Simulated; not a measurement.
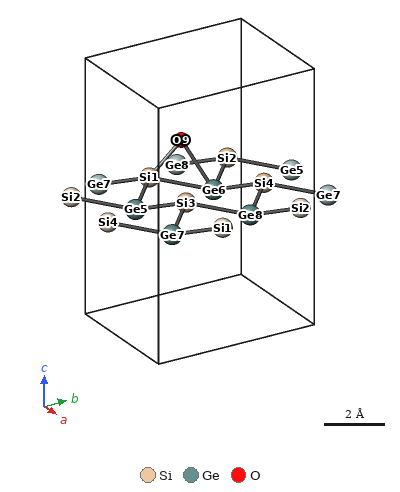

**Figure 1.** The input geometry (ball-and-stick view of the cell of the calculation, with the vacuum cut short, seen slightly off an axis; neighbours outside the cell are drawn fainter; atoms are numbered from 1 in the order of the input). An atom can appear more than once, as a periodic image.

**Geometry relaxation, with input and output: Ge4Si4O (part 1 of 3)**

The run: geometry relaxation of Ge4Si4O (slab, 9 atoms in the cell). Method and program: DFT PBE+D3(BJ), scalar-relativistic, plane waves, PAW, PAW set soft_1, spin-polarised.

The input holds or restrains some coordinates. Forces given for the steps count only the free coordinates. Figures and captions count atoms from 1; the log counts them from 0 in places.

Input file:
```yaml
crystal:
  lattice:
    - [7.8413026059, -1.0e-10, 0.0]
    - [-3.9206513029, 6.7907672555, 0.0]
    - [0.0, 0.0, 16.0880087841]
  atoms:
    - { symbol: Si, position: [0.1666666667, 0.3333333333, 0.285181892] }
    - { symbol: Si, position: [0.1666666667, 0.8333333333, 0.285181892] }
    - { symbol: Si, position: [0.6666666667, 0.3333333333, 0.285181892] }
    - { symbol: Si, position: [0.6666666667, 0.8333333333, 0.285181892] }
    - { symbol: Ge, position: [0.3333333333, 0.1666666667, 0.2486323854] }
    - { symbol: Ge, position: [0.3333333333, 0.6666666667, 0.2486323854] }
    - { symbol: Ge, position: [0.8333333333, 0.1666666667, 0.2486323854] }
    - { symbol: Ge, position: [0.8333333333, 0.6666666667, 0.2486323854] }
    - { symbol: O, position: [0.25, 0.5, 0.3600200183], spin: 2.0 }
basis:
  ecutwfc: 420
kpoints:
  mp_grid: { grid: [6, 6, 1] }
hamiltonian:
  xc: pbe
  pseudopotentials: { kind: paw, paw: { folder: soft_1 } }
  dispersion: d3bj
scf:
  occupations: { method: gaussian, width: 0.1 }
output:
  forces: true
  eigenvalues: true
  populations: true
  write_density: true
  write_potential: true
  elf: true
  volumetric_format: npy
magnetization:
  spin_polarized: true
relax:
  adjacent_minimum: "off"
  f_tol: 0.025
  max_steps: 16
  constraints: [{ sites: [0, 1, 2, 3, 4, 5, 6, 7] }, { sites: [8], fix: xy }]
efield:
  axis: 3
  dipole_correction: true
  ramp_width: 0.04
```

Launched with:
```bash
dft run input.yaml --threads 2 --pin off --max-ram 6144MiB --backend cpu --events-out ev --progress --plain --runs-dir out
```

The program's output:
```
Engine: dft, x86_64-unknown-linux-gnu
Pseudopotentials: kind: paw
Pseudopotential: Si, paw, valence charge 4, recommended cutoff 420 eV (normal), [file]
Pseudopotential: Ge, paw, valence charge 14, recommended cutoff 420 eV (normal), [file]
Pseudopotential: O, paw, valence charge 6, recommended cutoff 420 eV (normal), [file]
Functional definition: PBE
  parameter kappa = 0.804
  parameter beta = 0.06672455060314922
  exchange = pbe_x(kappa = kappa, mu = beta*pi^2/3)
  correlation = pbe_c(beta = beta)
Crystal: 9 atoms, lattice volume = 856.662 Å³
Basis set: ecut = 420 eV, 16715 PW (Γ), exchange–correlation on 108×108×216 points (8 copies of the dense FFT grid, shifted against one another)
Bands: 49, of which v1, the nominal top of the filled ones, is band 39 counted from 1 (38 counted from 0)
Symmetry: 2 space group operations
k-points: 13 of 36 (time reversal used)
Non-local potential: Si, projectors of the file, l = 0: 2, l = 1: 2, l = 2: 1
Non-local potential: Ge, projectors of the file, l = 0: 2, l = 1: 2, l = 2: 3, l = 3: 1
Non-local potential: O, projectors of the file, l = 0: 2, l = 1: 2, l = 2: 1
PAW form: soft (Blöchl's): semilocal exchange-correlation on the pseudo side does not see the compensation charge
PAW one-centre angular grid: Si, 110 points (default); XC on 64 Gauss nodes
PAW one-centre angular grid: Ge, 590 points (default); XC on 64 Gauss nodes
PAW one-centre angular grid: O, 110 points (default); XC on 64 Gauss nodes
Initial density: superposition of atomic densities (neutral atoms: chi_scale 0, normalization atom)
Starting moments: Σ|m| = 2 μB on 1 of 9 sites
Initial wavefunctions: pseudopotential atomic-orbital guess
Functional: x = pbe(κ = 0.804, μ = 0.2195149727645171), c = pbe(β = 0.06672455060314922)
SCF iter   1: F=—  HF=-20288.151877 eV  |F-HF|=—  |Δ(HF+E_count)|=         —  Δρ=3.26e-2 (↑1.09e-2 ↓3.26e-2)  dr2=1.10e1  dr2_m=2.63e0  M=0.065 μB ∫|m|=0.478 μB  β_m=0.30  ethr=3.10e-3  p=-0.000 e·Å  D=-9.11e-7 V/Å  ΔV_dip=0.00 eV  dr2_dipole=2.04e-1  V_vac-E_F(+/−)=6.15/6.15 eV  ⟨swp⟩=13.4  Hψ=6916  notcnv=0
efield: sawtooth ramp at fractional position 0.7843 (placed from the atoms, in the widest stretch of the axis that holds none; the zero of the levels goes with the place), width 0.0400; the density the first Hamiltonian is built on has a dipole p = -0.000 e·Å; the dipole correction subtracts the counter field D = -9.11e-7 V/Å, which shifts the + side's vacuum level by +0.00 eV against the − side's; the planar-averaged density in the ramp window peaks in size at 1.2e-6 e/Å³
preconditioner: auto → LDOS  [metal: Δε(μ)=0.063 eV  Ē_g=7.954 eV  σ=0.100 eV  W_gap=0.34  n_scr=92 (ndim 8)  ℏωp=7.6 eV  f_vac=0.674  D(μ)=0.85/eV (n_scr^D=2)]
spin=Collinear: LDOS preconditioning applied to the charge; magnetization (m = ρ↑ − ρ↓) channel mixes plain (no charge-response kernel on spin).
SCF iter   2: F=—  HF=-20286.706281 eV  |F-HF|=—  |Δ(HF+E_count)|=    1.45e0  Δρ=1.77e-2 (↑1.06e-2 ↓1.77e-2)  dr2=2.33e0  dr2_m=1.25e0  M=0.049 μB ∫|m|=0.492 μB  β_m=0.30  ethr=3.10e-3  p=-0.135 e·Å  D=-2.86e-2 V/Å  ΔV_dip=0.46 eV  dr2_dipole=1.38e-2  V_vac-E_F(+/−)=5.95/5.49 eV  ⟨swp⟩=3.0  Hψ=2350  notcnv=0  defer=67  κ⁻¹=1.0e0(r=1)
preconditioner: auto → Resta (q_TF=auto, 1.830 Å⁻¹)  ε∞=2.0  [insulator: Δε(μ)=0.194 eV  Ē_g=7.628 eV  σ=0.100 eV  W_gap=0.55  n_scr=92 (ndim 8)  ℏωp=7.6 eV  f_vac=0.682  D(μ)=0.81/eV (n_scr^D=2)  ε∞_Penn≈2.0  vacuum switching on, ρ_ref=4.2e-3 e/Å³]
spin=Collinear: Resta preconditioning applied to the charge; magnetization (m = ρ↑ − ρ↓) channel mixes plain (no charge-response kernel on spin).
SCF iter   3: F=—  HF=-20286.512148 eV  |F-HF|=—  |Δ(HF+E_count)|=   1.94e-1  Δρ=1.09e-2 (↑1.09e-2 ↓8.62e-3)  dr2=3.25e-1  dr2_m=6.54e-1  M=0.030 μB ∫|m|=0.475 μB  β_m=0.30  ethr=2.98e-3  p=-0.178 e·Å  D=-3.76e-2 V/Å  ΔV_dip=0.61 eV  dr2_dipole=1.25e-4  V_vac-E_F(+/−)=5.61/5.01 eV  ⟨swp⟩=3.0  Hψ=2069  notcnv=0  defer=67  κ⁻¹=2.2e-2(r=2)
SCF iter   4: F=—  HF=-20286.614980 eV  |F-HF|=—  |Δ(HF+E_count)|=   1.03e-1  Δρ=8.29e-3 (↑6.22e-3 ↓8.29e-3)  dr2=1.34e-1  dr2_m=3.97e-1  M=0.021 μB ∫|m|=0.374 μB  β_m=0.30  ethr=4.17e-4  p=-0.170 e·Å  D=-3.60e-2 V/Å  ΔV_dip=0.58 eV  dr2_dipole=3.11e-3  V_vac-E_F(+/−)=5.45/4.87 eV  ⟨swp⟩=2.1  Hψ=1963  notcnv=0  defer=69  κ⁻¹=1.0e-2(r=3)
SCF iter   5: F=—  HF=-20286.675578 eV  |F-HF|=—  |Δ(HF+E_count)|=   6.06e-2  Δρ=5.70e-3 (↑5.70e-3 ↓5.15e-3)  dr2=7.92e-3  dr2_m=2.30e-1  M=0.014 μB ∫|m|=0.323 μB  β_m=0.30  ethr=1.72e-4  p=-0.197 e·Å  D=-4.16e-2 V/Å  ΔV_dip=0.67 eV  dr2_dipole=8.41e-6  V_vac-E_F(+/−)=5.34/4.68 eV  ⟨swp⟩=2.1  Hψ=1669  notcnv=0  defer=67  κ⁻¹=6.8e-4(r=4)
SCF iter   6: F=—  HF=-20286.721593 eV  |F-HF|=—  |Δ(HF+E_count)|=   4.60e-2  Δρ=4.52e-3 (↑3.95e-3 ↓4.52e-3)  dr2=4.72e-3  dr2_m=1.41e-1  M=0.012 μB ∫|m|=0.267 μB  β_m=0.30  ethr=1.01e-5  p=-0.197 e·Å  D=-4.16e-2 V/Å  ΔV_dip=0.67 eV  dr2_dipole=7.79e-5  V_vac-E_F(+/−)=5.34/4.67 eV  ⟨swp⟩=2.2  Hψ=1730  notcnv=0  defer=67  κ⁻¹=8.4e-5(r=5)
SCF iter   7: F=—  HF=-20286.747784 eV  |F-HF|=—  |Δ(HF+E_count)|=   2.62e-2  Δρ=3.37e-3 (↑3.37e-3 ↓3.24e-3)  dr2=3.35e-4  dr2_m=8.58e-2  M=0.009 μB ∫|m|=0.225 μB  β_m=0.31  ethr=6.06e-6  p=-0.201 e·Å  D=-4.25e-2 V/Å  ΔV_dip=0.68 eV  dr2_dipole=1.12e-5  V_vac-E_F(+/−)=5.33/4.65 eV  ⟨swp⟩=1.8  Hψ=1475  notcnv=0  defer=67
Mixer restart at iter 7: flushing history
spin-set hold released at iteration 7 (site moments contracting): the magnetisation degrees of freedom join the quasi-Newton model from the next iteration; the mixer history was flushed
SCF iter   8: F=—  HF=-20286.763941 eV  |F-HF|=—  |Δ(HF+E_count)|=   1.62e-2  Δρ=2.62e-3 (↑2.54e-3 ↓2.62e-3)  dr2=1.56e-4  dr2_m=5.22e-2  M=0.007 μB ∫|m|=0.189 μB  β_m=0.30  ethr=4.29e-7  p=-0.200 e·Å  D=-4.22e-2 V/Å  ΔV_dip=0.68 eV  dr2_dipole=2.23e-6  V_vac-E_F(+/−)=5.33/4.65 eV  ⟨swp⟩=3.0  Hψ=2058  notcnv=0  defer=67  κ⁻¹=1.0e0(r=1)
density mixer auto → broyden: gapped, with many states about μ (density of states about μ 0.45 of a free-electron gas's, 92 screened modes)
SCF iter   9: F=—  HF=-20286.788766 eV  |F-HF|=—  |Δ(HF+E_count)|=   2.48e-2  Δρ=5.13e-4 (↑5.13e-4 ↓2.36e-4)  dr2=1.03e-3  dr2_m=1.06e-3  M=0.001 μB ∫|m|=0.072 μB  β_m=0.30  ethr=2.00e-7  p=-0.203 e·Å  D=-4.28e-2 V/Å  ΔV_dip=0.69 eV  dr2_dipole=5.86e-5  V_vac-E_F(+/−)=5.33/4.64 eV  ⟨swp⟩=4.1  Hψ=3113  notcnv=0  defer=67  κ⁻¹=2.4e-2(r=2)
SCF iter  10: F=—  HF=-20286.789212 eV  |F-HF|=—  |Δ(HF+E_count)|=   4.46e-4  Δρ=2.23e-4 (↑2.23e-4 ↓2.06e-4)  dr2=9.76e-6  dr2_m=3.60e-4  M=0.000 μB ∫|m|=0.055 μB  β_m=0.30  ethr=2.00e-7  p=-0.200 e·Å  D=-4.22e-2 V/Å  ΔV_dip=0.68 eV  dr2_dipole=1.56e-8  V_vac-E_F(+/−)=5.32/4.64 eV  ⟨swp⟩=2.5  Hψ=2105  notcnv=0  defer=65  κ⁻¹=7.3e-4(r=3)
SCF iter  11: F=—  HF=-20286.789869 eV  |F-HF|=—  |Δ(HF+E_count)|=   6.57e-4  Δρ=1.03e-4 (↑8.72e-5 ↓1.03e-4)  dr2=1.52e-5  dr2_m=6.85e-5  M=0.000 μB ∫|m|=0.036 μB  β_m=0.31  ethr=1.25e-8  p=-0.200 e·Å  D=-4.23e-2 V/Å  ΔV_dip=0.68 eV  dr2_dipole=1.58e-7  V_vac-E_F(+/−)=5.32/4.64 eV  ⟨swp⟩=25.4  Hψ=15726  notcnv=0  κ⁻¹=4.0e-4(r=4)
SCF iter  12: F=—  HF=-20286.790011 eV  |F-HF|=—  |Δ(HF+E_count)|=   1.42e-4  Δρ=2.93e-5 (↑2.57e-5 ↓2.93e-5)  dr2=1.56e-6  dr2_m=5.69e-6  M=0.000 μB ∫|m|=0.023 μB  β_m=0.31  ethr=1.25e-8  p=-0.200 e·Å  D=-4.23e-2 V/Å  ΔV_dip=0.68 eV  dr2_dipole=6.54e-9  V_vac-E_F(+/−)=5.32/4.64 eV  ⟨swp⟩=16.2  Hψ=13410  notcnv=0  κ⁻¹=6.4e-5(r=5)
SCF iter  13: F=—  HF=-20286.790024 eV  |F-HF|=—  |Δ(HF+E_count)|=   1.28e-5  Δρ=1.93e-5 (↑1.86e-5 ↓1.93e-5)  dr2=3.62e-7  dr2_m=2.77e-6  M=0.000 μB ∫|m|=0.018 μB  β_m=0.33  ethr=2.00e-9  p=-0.200 e·Å  D=-4.23e-2 V/Å  ΔV_dip=0.68 eV  dr2_dipole=4.03e-9  V_vac-E_F(+/−)=5.32/4.64 eV  ⟨swp⟩=13.4  Hψ=11074  notcnv=0  κ⁻¹=3.5e-6(r=6)
SCF iter  14: F=—  HF=-20286.790036 eV  |F-HF|=—  |Δ(HF+E_count)|=   1.22e-5  Δρ=1.04e-5 (↑1.00e-5 ↓1.04e-5)  dr2=5.22e-7  dr2_m=7.20e-7  M=0.000 μB ∫|m|=0.011 μB  β_m=0.30  ethr=4.65e-10  p=-0.200 e·Å  D=-4.23e-2 V/Å  ΔV_dip=0.68 eV  dr2_dipole=1.34e-8  V_vac-E_F(+/−)=5.32/4.64 eV  ⟨swp⟩=14.7  Hψ=10906  notcnv=0  κ⁻¹=7.7e-7(r=7)
SCF iter  15: F=—  HF=-20286.790039 eV  |F-HF|=—  |Δ(HF+E_count)|=   3.25e-6  Δρ=6.67e-6 (↑6.67e-6 ↓6.32e-6)  dr2=3.89e-8  dr2_m=3.23e-7  M=0.000 μB ∫|m|=0.007 μB  β_m=0.30  ethr=4.65e-10  p=-0.200 e·Å  D=-4.23e-2 V/Å  ΔV_dip=0.68 eV  dr2_dipole=2.14e-10  V_vac-E_F(+/−)=5.32/4.64 eV  ⟨swp⟩=13.2  Hψ=10096  notcnv=0  κ⁻¹=3.5e-7(r=8)
SCF iter  16: F=—  HF=-20286.790041 eV  |F-HF|=—  |Δ(HF+E_count)|=   2.07e-6  Δρ=3.63e-6 (↑3.58e-6 ↓3.63e-6)  dr2=1.14e-8  dr2_m=1.00e-7  M=0.000 μB ∫|m|=0.004 μB  β_m=0.31  ethr=4.99e-11  p=-0.200 e·Å  D=-4.23e-2 V/Å  ΔV_dip=0.68 eV  dr2_dipole=8.56e-11  V_vac-E_F(+/−)=5.32/4.64 eV  ⟨swp⟩=13.0  Hψ=10054  notcnv=0  κ⁻¹=4.9e-8(r=8)
SCF iter  17: F=—  HF=-20286.790042 eV  |F-HF|=—  |Δ(HF+E_count)|=   6.92e-7  Δρ=1.37e-6 (↑1.29e-6 ↓1.37e-6)  dr2=2.87e-9  dr2_m=1.34e-8  M=0.000 μB ∫|m|=0.001 μB  β_m=0.30  ethr=1.47e-11  p=-0.200 e·Å  D=-4.23e-2 V/Å  ΔV_dip=0.68 eV  dr2_dipole=9.48e-12  V_vac-E_F(+/−)=5.32/4.64 eV  ⟨swp⟩=13.0  Hψ=9596  notcnv=0  κ⁻¹=3.3e-6(r=8)
SCF iter  18: F=-20286.790042 eV  HF=-20286.790042 eV  |F-HF|=9.16e-9  |Δ(HF+E_count)|=   6.74e-8  Δρ=6.89e-7 (↑6.66e-7 ↓6.89e-7)  dr2=8.92e-10  dr2_m=3.37e-9  M=0.000 μB ∫|m|=0.000 μB  ethr=3.68e-12  p=-0.200 e·Å  D=-4.23e-2 V/Å  ΔV_dip=0.68 eV  dr2_dipole=2.34e-12  V_vac-E_F(+/−)=5.32/4.64 eV  ⟨swp⟩=9.7  Hψ=7746  notcnv=0
WARN: the starting moments were not kept: the SCF closed with an absolute magnetisation of 3.4e-4 μB, where they sum to 2 μB in size (1 site). That is at most 0.1 of that sum. Measured as dr2_m measures the in/out step, that magnetisation stands 3.5e-9 eV from none, at or under the dr2_threshold of 1.6e-5 eV: it is no larger than a step whose dr2_m would equal this threshold. The system may hold no moment; this SCF shows only that its start led to no more than that. To try another start: raise the starting moments (crystal.atoms[].spin, magnetization.per_species, magnetization.initial_magnetization, or on a non-collinear deck that types none of these the spinor_matrix: blocks that start its atoms; where the total moment is fixed, keep their sum and leave initial_magnetization as it is; typed ones take the place of any that the run laid by itself, positive ones on a crystal's lanthanoids without a Hubbard term where scf.initial_density.shell_occupations: [] is typed) or, if the notice of its spin-set hold's release reads "site moments contracting" or "site moments show no strong build", lengthen the hold (scf.mixing.spin_hold: { on: { confirm: 4 } }). Each may lead to a state that holds a moment. A second SCF, from the converged charge density, with the starting moments and any scf.initial_density.shell_occupations laid on it anew, would have followed, and was not run: the deck does not ask for one (magnetization.retry_lost_moments is false, the default). To let it run, set magnetization.retry_lost_moments: true and run the deck again, where that key's refused combinations let it; where memory then withholds it, that run's warning says so.
SCF 1 converged in 18 iterations: F = -20286.790042 eV  dr2 = 8.92e-10
  greatest PAW one-centre occupation: 0.998 electrons in one spin orbital (limit 2), on the Ge atom at site 5 (counted from 0), in its partial waves of l = 2
relax step   1: F+E_penalty+E_count = -20286.79004211 eV  Δ(F+E_penalty+E_count) = +0.000e0 eV  max|allowed force component| = 9.158e-1 eV/Å  Δτ_max = 0.0000 Å  (18 SCF iters, dr2 threshold 1.56e-5 eV, accepted)
Initial density: handed on by an earlier stage of this run
Starting moments: Σ|m| = 2 μB on 1 of 9 sites; this step starts from the density that it was given
Initial wavefunctions: those handed on with the density
iter 1 solved again at ethr=3.69e-6 eV; its pass at ethr=3.10e-3 eV (dr2=2.88e-3 eV) is discarded
```

Cost: the PBE+D3(BJ) relaxation behind this (9 atoms in its input) took 2.8 min of wall time on 2 threads of Intel Xeon 6975P-C (Granite Rapids), with a peak memory of 1.5 GiB. The host was shared with other jobs. The program was a development build.
